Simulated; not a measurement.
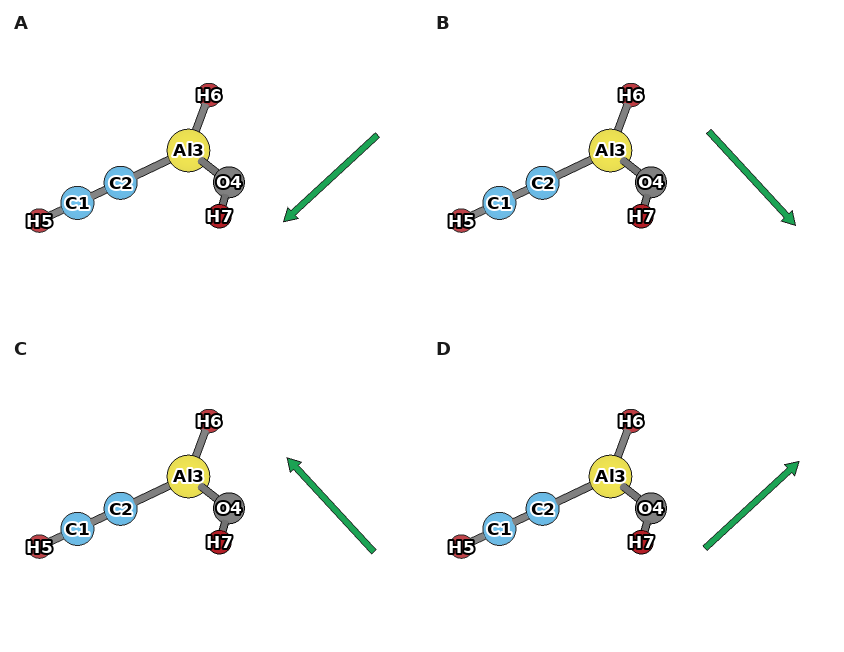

The same molecule four times, each with an arrow. The computed structure is the end point of a PBE0-D4/def2-TZVP optimisation. No frequency run is at hand to confirm it as a minimum. Level of theory: RKS PBE0-D4/def2-TZVP.

### Which arrow points along the dipole moment, from the negative to the positive end?

A. The dipole moment is 1.76 D; it points from the side of H6 to the side of H5 (the outermost atoms at the two ends).

Cost: the PBE0-D4/def2-TZVP run behind this (7 atoms in its input) needed 13 s of wall time on 2 threads of Arm Neoverse V2. The host was shared, and the program was a development build.
